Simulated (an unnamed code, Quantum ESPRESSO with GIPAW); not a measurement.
# The ²⁹Si spectrum of Na₆B₄Si₉O₂₇ glass and what it is made of

The model of borosilicate glass has 46 atoms (Na₆B₄Si₉O₂₇). It was melted and quenched by classical molecular dynamics and then relaxed with PBE. GIPAW shieldings (PBE, Quantum ESPRESSO) of its 9 Si atoms became shifts by a line fitted to 11 measured values of crystals (zero: tetramethylsilane), with a scatter of 1.4 ppm. The spectrum is drawn for fast spinning at 18.8 T, each atom's line broadened by 4 ppm. The legend counts the atoms of each kind, Qⁿ having n bridging oxygens.

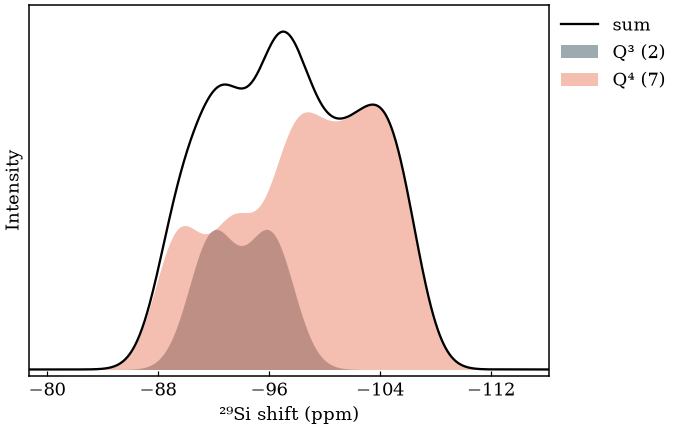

On average the isotropic shift is −94.0 ppm for Q³ and −98.5 ppm for Q⁴. No two atoms of a glass have quite the same surroundings, which spreads their shifts into a band. Its humps here come from there being just 9 atoms. With so few atoms and so fast a quench the model tells how the surroundings show in the spectrum, not how common each is in a real glass.

Values given without a source come from calculations.

Wall times in the study that this comes from, which may hold more runs than are used here (PBE, Na6Si9B4O27, 46 atoms), on shared hosts:

| program | run | k-mesh | cutoff | hardware | wall time |
| --- | --- | --- | --- | --- | --- |
| unnamed code | cell relaxation | 2×2×2 | 420 eV | 4 threads of Arm Neoverse V1 | 6.1 min |
| unnamed code | SCF and fields at the nuclei | 2×2×2 | 420 eV | 4 threads of Arm Neoverse V1 | 35 s |

Each time is that of one step. Some steps read the files of earlier runs, which need not all be listed here.

[This study's Quantum ESPRESSO runs used a patched development version (8.0dev).]
